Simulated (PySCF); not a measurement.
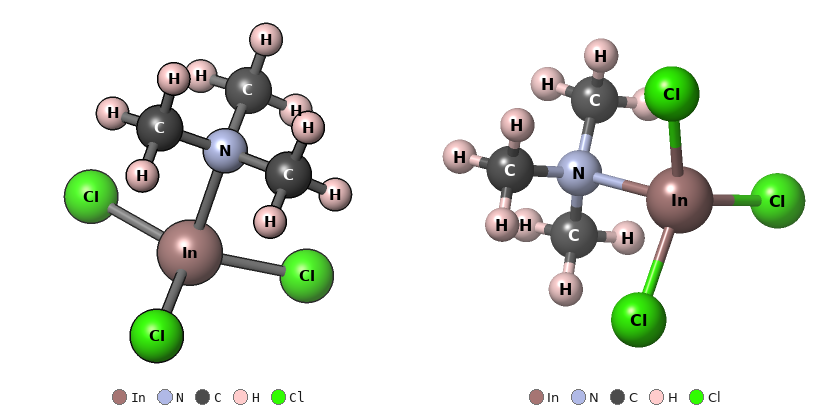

Source: calculation with PySCF.

The same structure drawn twice, from different directions.

What does the picture show?

Formula C3H9Cl3InN. Coordination: 1 In tetrahedral; 1 N tetrahedral; 3 C tetrahedral.

Timing: the PBE0-D3(BJ)/def2-SVP geometry optimisation behind this (17 atoms in its input) needed 3.5 min (wall time) on one thread of Arm Neoverse V1, with a peak memory of 0.82 GiB. The host was shared with other jobs.
